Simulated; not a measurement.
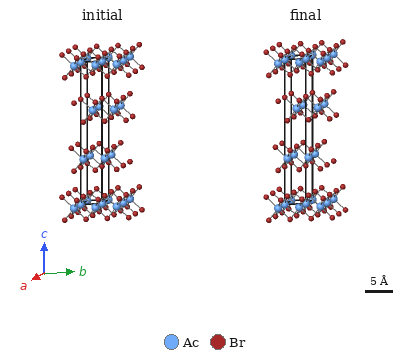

The structure of solid AcBr2 (built on the CdCl2 type) before (left) and after (right) a relaxation, at one scale.

A ball-and-stick model of the conventional cell (3 times the calculation's cell), repeated 2 × 2 × 1 with one cell outlined, seen slightly off an axis. Lengths and directions refer to the drawn axes.

The calculation used DFT PBEsol, scalar-relativistic, plane waves, PAW.

Input file:
```yaml
crystal:
  lattice:
    - [2.0717178422, 1.1961068539, 9.1633923105]
    - [-2.0717178422, 1.1961068539, 9.1633923105]
    - [0.0, -2.3922137077, 9.1633923105]
  atoms:
    - { symbol: Ac, position: [0.0, 0.0, 0.0] }
    - { symbol: Br, position: [0.2612884562, 0.2612884562, 0.2612884562] }
    - { symbol: Br, position: [0.7387115438, 0.7387115438, 0.7387115438] }
basis:
  ecutwfc: 600
  ecutrho_ratio: 5
kpoints:
  mp_grid: { grid: [10, 10, 10] }
hamiltonian:
  xc: pbesol
scf:
  occupations: { method: gaussian, width: 0.05 }
output:
  forces: true
  stress: true
  eigenvalues: true
relax:
  f_tol: 0.01
  max_steps: 40
  cell: { stress_tol: 0.1, fix: [volume] }
```

Q: Describe what moved and what it gained.

A: The energy falls by 0.6 meV per atom in 3 accepted moves (4 points after the start). Largest force component: 0.038 eV/Å at the start, 0.006 eV/Å at the end. Pressure: −0.01 GPa at the start and −0.09 GPa at the end. At 1 point the geometry stayed and the basis and grid were re-selected for the new cell (energy shift of less than 0.05 meV per atom at most each time). The largest moves relative to the cell, 0.006 Å, are those of Br2 and Br3. Br3 goes along +c. Ac stays in place. The drawn cell changes at constant volume: a = b 4.143 → 4.108 Å (−0.9 %), c 27.490 → 27.967 Å (+1.7 %). Some distances before and after: Ac1–Br2 3.106 → 3.116 Å. The space group stays R-3m (No. 166). The run took about 4 core-minutes on a shared host.

Limits of the set-up: an odd number of electrons was run without spin polarisation, which fails if the electron would localise.
